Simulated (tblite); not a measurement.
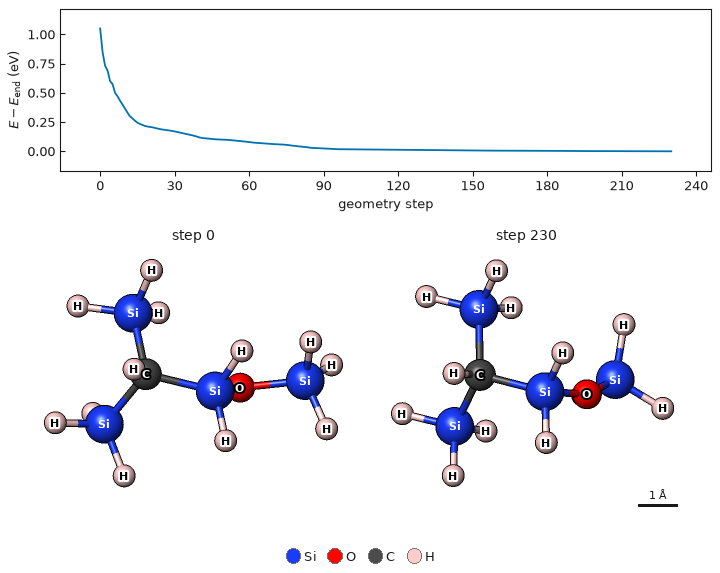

First and last geometry of a relaxation of CH12OSi4, with the history of the run. The picture is a ball-and-stick view, seen face on.

Method: GFN2-xTB geometry optimisation, gas phase (tblite). 

**Read the history and describe the run.**

It converged. The atom that moves furthest after the best rigid fit is an H atom (2.31 Å). By element the largest moves are H 2.31 Å, O 1.30 Å, Si 0.83 Å, C 0.11 Å. Near-neighbour distances that change, for instance: Si–Si 2.746 → 3.177 Å, O–Si 1.733 → 1.620 Å, C–Si 1.858 → 1.901 Å, C–H 1.127 → 1.094 Å. Bond angles that change, for instance: Si–O–Si 104.8° → 158.1°, O–Si–H 109.6° → 103.8°, O–Si–H 109.3° → 104.2°. Among other motions, groups turn about O–Si by about 125°, O–Si by about 95°, C–Si by about 30°. After 230 geometry steps the energy has fallen by 1.052 eV.

The GFN2-xTB geometry optimisation behind this (18 atoms in its input) took 3.4 s of wall time on one thread of Intel Xeon Platinum 8259CL, with a peak memory of 0.18 GiB. The host was shared with other jobs, which can slow a run.
